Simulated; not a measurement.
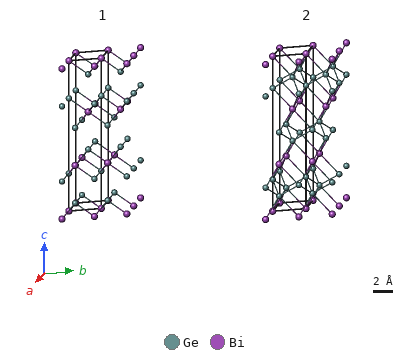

Two geometries of a crystal of Ge₂Bi (built on the cadmium chloride_166 type) (coarse preliminary run), drawn at one scale. One is the start of a relaxation, the other its converged end. A ball-and-stick model of the conventional cell (3 times the calculation's cell), repeated 2 × 2 × 1 with one cell outlined, seen slightly off an axis. Lengths and directions refer to the drawn axes.

These are results of DFT PBE, scalar-relativistic, plane waves, PAW, not measurements. (plane-wave cutoff 420 eV; k-point mesh 6 × 6 × 6; occupations gaussian; smearing width 0.1 eV; no spin polarisation; cell and atoms relaxed; force threshold 0.04 eV/Å; at most 70 steps)

Which geometry has the lower energy?

Answer. Structure 2 is the relaxed one. Case: cadmium chloride type (R-3m, No. 166). Over 6 accepted moves (7 points after the start) the energy falls by 998 meV per atom. The largest force component goes from 4.5 to 0.03 eV/Å. Pressure: 27.99 GPa at the start and 0.20 GPa at the end. The SCF was repeated once at an unchanged geometry on a basis and grid sized afresh for the cell, which shifted the energy by 0.4 meV per atom at most. The largest moves relative to the cell, 0.78 Å, are those of Ge atoms. Bi stays in place. The volume changes by +8.8 %, with a = b 3.742 → 3.844 Å (+2.7 %), c 16.953 → 17.482 Å (+3.1 %). Some distances before and after: Ge–Ge 3.557 → 2.600 Å, Bi–Ge 2.581 → 3.151 Å. New near contacts form: Ge–Ge (3.56 → 2.60 Å). Among the angles between lasting bonds that change: Ge–Bi–Ge 87.1° → 104.8°, Ge–Bi–Ge 92.9° → 75.2°, Bi–Ge–Bi 92.9° → 75.2°. The space group stays R-3m (No. 166).

Run time: the PBE cell relaxation behind this (3 atoms in its input) needed 25 s on one thread of Arm Neoverse V2, with a peak memory of 0.37 GiB. Launch command: `dft run input.yaml --threads 1 --pin off --max-ram 2560MiB --backend cpu --events-out ev --progress --plain --runs-dir out`. The host was shared, so the time is rough. The program was a development build.
